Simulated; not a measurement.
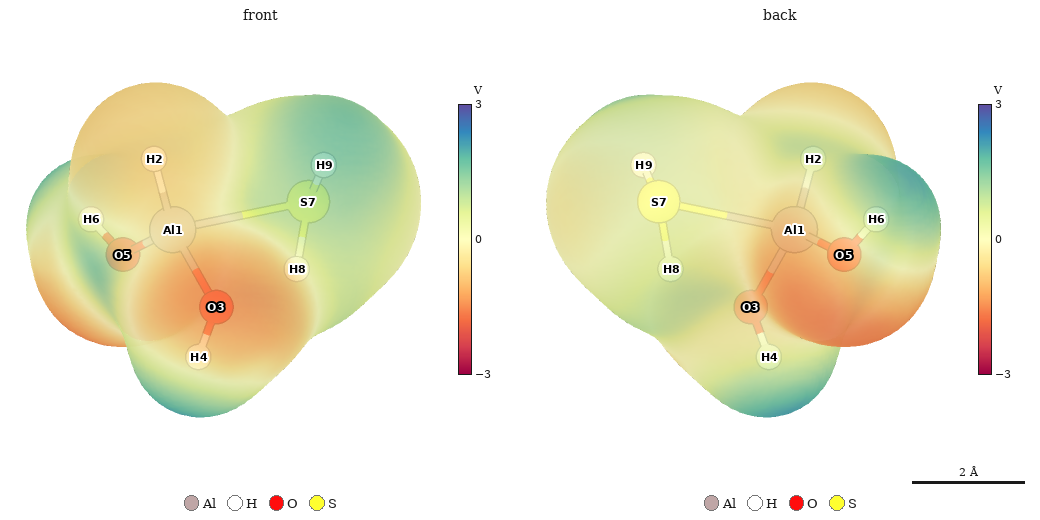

Figure 1: AlH5O2S. The molecular electrostatic potential painted on the density surface at 0.002 e/bohr³, seen from the front and from behind; the colour scale runs from red (negative) to blue (positive).

The calculation used RKS PBE-D4/def2-SVP.

Input file:

```
crystal:
  periodic: [false, false, false]
  atoms:
    - { symbol: Al, position_ang: [-0.042546, -0.400454, 0.124066] }
    - { symbol: H, position_ang: [-0.282253, -0.400239, 1.67644] }
    - { symbol: O, position_ang: [1.601511, -0.376647, -0.367706] }
    - { symbol: H, position_ang: [1.843079, -0.391942, -1.307079] }
    - { symbol: O, position_ang: [-1.273157, -0.561296, -1.066032] }
    - { symbol: H, position_ang: [-2.216563, -0.583889, -0.842926] }
    - { symbol: S, position_ang: [-0.092551, 2.73595, 1.56594] }
    - { symbol: H, position_ang: [1.262745, 2.621242, 1.448087] }
    - { symbol: H, position_ang: [-0.181765, 1.429774, 2.03221] }
basis:
  gaussian: { orbitals: def2-SVP }
hamiltonian:
  xc: pbe
  dispersion: d4
relax:
  f_tol: 0.03
  max_steps: 50
output:
  orbitals: {}
```

Run with:

```sh
dft run input.yaml --threads 2 --pin off --max-ram 3072MiB --backend cpu --events-out ev --progress --plain --runs-dir out
```

The fields are those of the relaxed geometry.

Where is the surface potential most negative and most positive?

The most negative region (about −1.6 V, or −37 kcal/mol for a unit charge) lies over O5, the most positive (about +2.0 V, or +46 kcal/mol for a unit charge) over H4 and H6. O5 is a likely acceptor of a hydrogen bond.

Cost: the PBE-D4/def2-SVP relaxation behind this (9 atoms in its input) took 18 s of wall time on 2 threads of Arm Neoverse V2, with a peak memory of 0.13 GiB. The host was shared with other jobs. The program was a development build.
